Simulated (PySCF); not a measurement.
**C$_{2}$H$_{2}$BrCl$_{2}$, doublet, SMILES `ClC(Cl)[CH]Br`: what the electrons do**

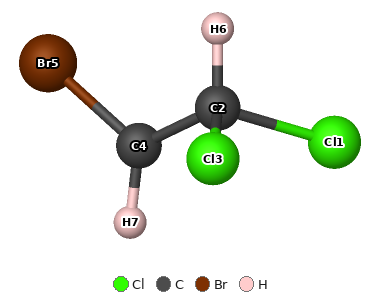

The molecule, with its atoms numbered as below. No frequency check shows the geometry to be a minimum.

Cartesian coordinates (Å):

```
Cl1      1.9200   -1.4512   -0.0056
C2       0.8737   -0.0053   -0.2959
Cl3      1.9132    1.4568   -0.0046
C4      -0.2589   -0.0079    0.5985
Br5     -1.9806   -0.0001   -0.0559
H6       0.6078   -0.0052   -1.3532
H7      -0.1431   -0.0073    1.6666
```

### 1. Bonding charge

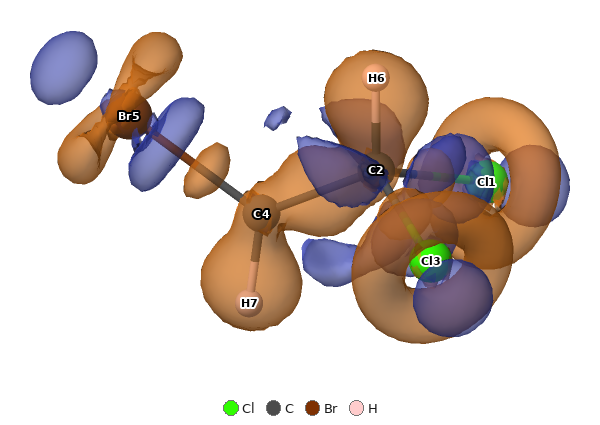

Deformation density (molecule less spherical, spin-averaged free atoms at the same positions), surfaces at ±0.07 e/Å³; orange: gain, blue: loss.

PySCF calculation, TPSS/cc-pVDZ, gas phase; geometry: GFN2-xTB. The stability of the open-shell solution wasn't checked. GFN2-xTB doesn't know the spin state, so this open-shell geometry is rough.

**How much density has each bond gained at its critical point, relative to the free atoms?**

C2–H6: +0.76 e/Å³ at the bond critical point (bond length 1.09 Å, Mayer order 0.9). C4–H7: +0.72 e/Å³ at the bond critical point (bond length 1.07 Å, Mayer order 1.0). C2–C4: +0.54 e/Å³ at the bond critical point (bond length 1.44 Å, Mayer order 1.1). Cl1–C2: +0.15 e/Å³ at the bond critical point (bond length 1.81 Å, Mayer order 1.0). C4–Br5: +0.15 e/Å³ at the bond critical point (bond length 1.84 Å, Mayer order 1.2). C2–Cl3: +0.15 e/Å³ at the bond critical point (bond length 1.82 Å, Mayer order 1.0). In all, 1.6 electrons gather in the regions of gain relative to the promolecule. A small or negative value marks a very polar bond, one between electron-rich atoms, whose free-atom densities already overlap strongly, a long bond to a heavier atom, or a closed-shell contact such as a hydrogen bond.

### 2. Bond critical points

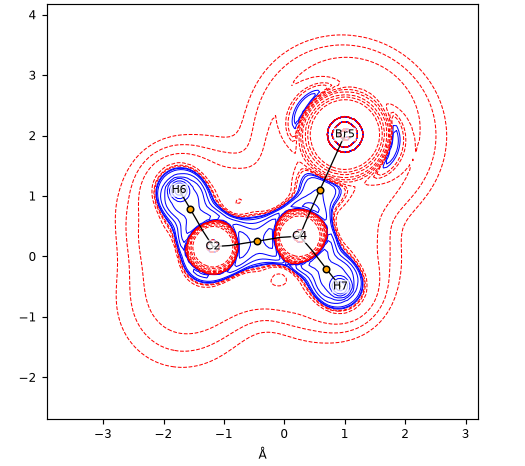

Negative Laplacian of the density (−∇²ρ) in the plane of C2, C4, Br5, H6 and H7 (solid blue lines positive, dashed red lines negative, contours at ±0.02 to ±8 a.u.), with bond paths and bond critical points (dots).

**Sort the bonds in the plane by the sign of ∇²ρ at their critical points.**

Concentrated (∇²ρ < 0): C2–H6 (−1.14 a.u.); C4–H7 (−1.11 a.u.); C2–C4 (−0.65 a.u.); C4–Br5 (−0.20 a.u.). At none is it depleted.

**Where along C2–H6 does the critical point lie?**

0.72 Å from C2 and 0.37 Å from H6.

### 3. Local ionisation energy

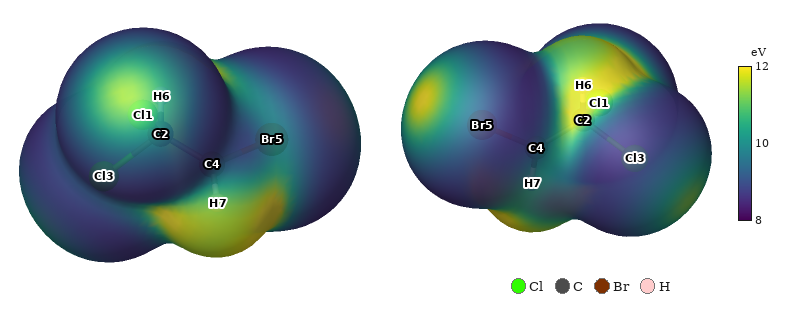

Average local ionisation energy on the surface of electron density 0.001 a.u. (back view left, front view right).

**Where are the most loosely bound electrons on this surface?**

The lowest value is 8.5 eV, near Br5 (2.25 Å) and H6 (2.33 Å). Further minima include 8.6 eV, 2.2 Å from Br5; 8.6 eV, 2.1 Å from Cl3; 8.6 eV, 2.1 Å from Cl3. For comparison, the highest occupied orbital lies at −5.4 eV.

### 4. Spin density

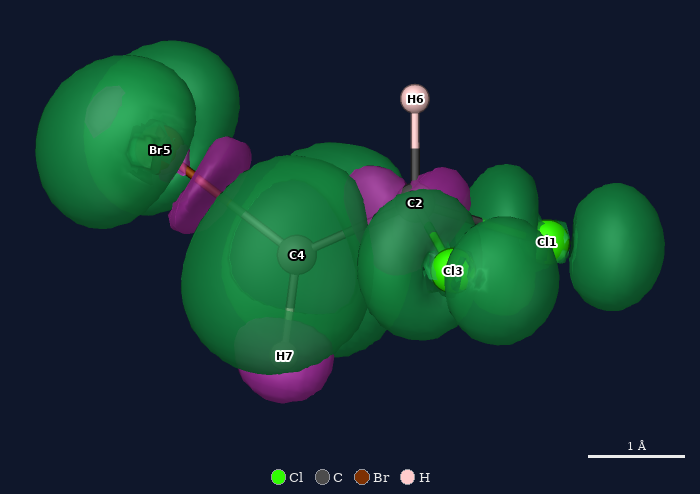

Spin density ρα − ρβ at ±0.01 e/Å³ (green: excess α, purple: excess β).

**Where is the unpaired spin?**

Hirshfeld spin populations: C4 +0.60, Br5 +0.17 and Cl1 and Cl3 +0.08. ⟨S²⟩ = 0.76, as for a pure state. The picture also shows regions of β spin from spin polarisation; the Hirshfeld sums, whose atoms overlap, net them against the α spin of neighbours.

### 5. In an electric field

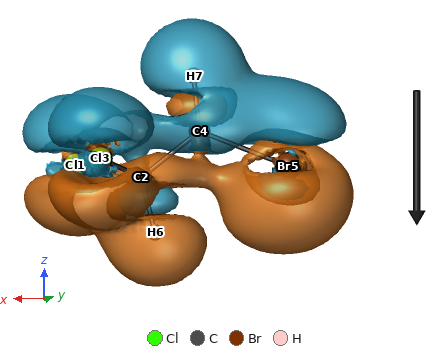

Change of the electron density in a uniform field of 0.26 V/Å along −z (arrow), surfaces at ±0.001 e/Å³ (light blue: gain, orange: loss).

Method: BP86/6-311G**; geometry: GFN2-xTB; program: PySCF. A basis without diffuse functions makes polarisabilities too small. The stability of the open-shell solution wasn't checked. GFN2-xTB doesn't know the spin state, so this open-shell geometry is rough.

The field was applied in both directions; the picture shows the one opposite to the script's first.

**How large is the response?**

The induced dipole is 0.51 D (along the field); α along this axis, from the fields in both directions, is 40 bohr³ (6.0 Å³).

The PySCF runs shown took 86 s and 2.7 min on 1 thread of Intel(R) Xeon(R) Processor @ 2.50GHz (Skylake/Cascade Lake) (shared host).
